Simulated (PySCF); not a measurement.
## Electronic structure of C₃H₁₀PSi₂ (doublet) in real space

Input file:

```
{"job": {"kind": "epr", "basis": "pcH-1"}, "charge": 0, "multiplicity": 2}
C      2.959113    -0.092360    -0.090488
C      1.656317    -0.009398     0.051980
C      0.688871     1.044755    -0.359506
Si    -0.879924     0.452313     0.602291
Si    -2.790917     0.062706    -0.656284
P      0.496165    -1.234291     1.127807
H      3.516440    -0.922542     0.312543
H      3.528189     0.647013    -0.638126
H      0.550526     1.025188    -1.441671
H      1.039234     2.041993    -0.092343
H     -1.047305     1.285319     1.806678
H     -3.021112    -1.364031    -0.891334
H     -2.721160     0.712020    -1.967952
H     -3.960857     0.591606     0.042193
H      0.304612    -2.068651     0.032377
H     -0.325791    -2.162694     1.952873
```

Run with:

```sh
OMP_NUM_THREADS=1 python probes_run.py task.json out
```

Geometry: GFN2-xTB.

The calculation used UKS B3LYP, pcH-1 on C H P Si, non-relativistic, mean-field spin-orbit, GIAO in PySCF.

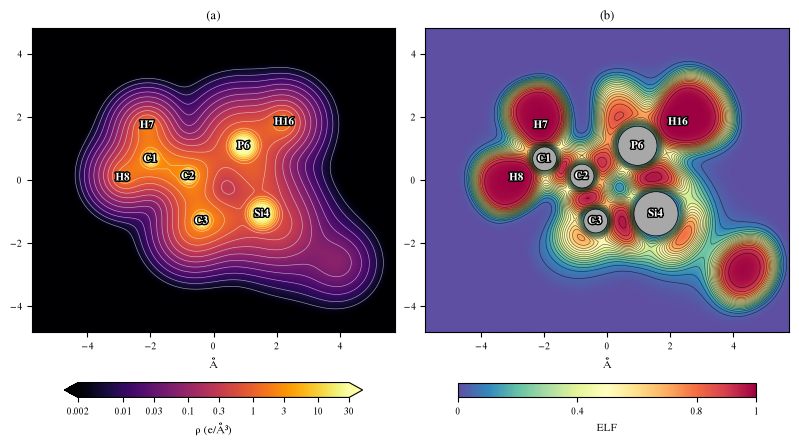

Figure 1. (a) total electron density; (b) electron localisation function on the plane of atoms C3, C2 and P6. Grey discs cover the atomic cores in the ELF map.

Question: Describe what can be read from this map.

Answer: The section cuts through C, Si, P and H sites.
C–C (1.31 Å): ρ at the midpoint is about 2.4 e/Å³; the ELF peaks at about 0.95 between the atoms: a short, multiple covalent bond.
C–Si (1.93 Å): ρ at the midpoint is about 0.87 e/Å³; the ELF peaks at about 0.95 between the atoms; a covalent bond.
C–P (2.00 Å): the density is about 0.81 e/Å³ at the midpoint; the ELF peaks at about 0.90 between the atoms, as expected for a covalent bond.
Si–P (2.24 Å): the density is about 0.74 e/Å³ at the midpoint; the ELF peaks at about 0.95 between the atoms; a shared electron pair.
C–H (1.08 Å): the density is about 2 e/Å³ at the midpoint; the ELF climbs to about 1 towards the hydrogen, as it does in any bond to H: a covalent bond by its length.

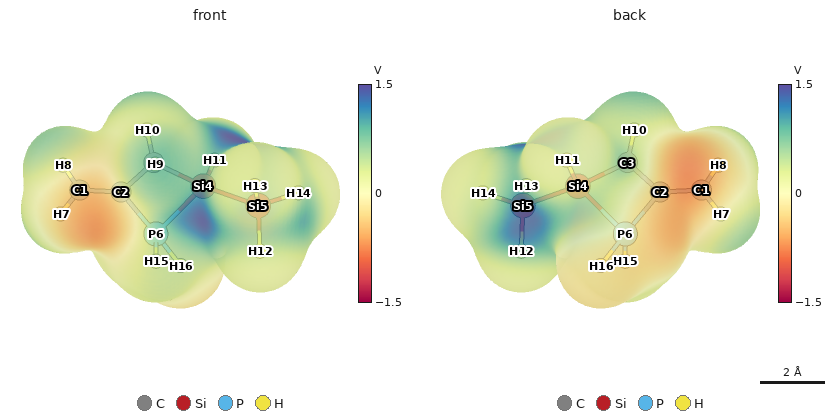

Figure 2. The molecular electrostatic potential painted on the density surface at 0.002 e/bohr³, seen from the front and from behind; red is negative and blue positive.

Question: Where is the surface potential most negative and most positive?

Answer: The most negative region (about −0.8 V, or −18 kcal/mol for a unit charge) lies over the π face of C1 and C2, the most positive (about +1.4 V, or +32 kcal/mol for a unit charge) over Si4 and Si5.

Timing: the PySCF run behind this (16 atoms in its input) took 2.4 min on one thread of AMD EPYC, with a peak memory of 0.97 GiB. The host was shared with other jobs.
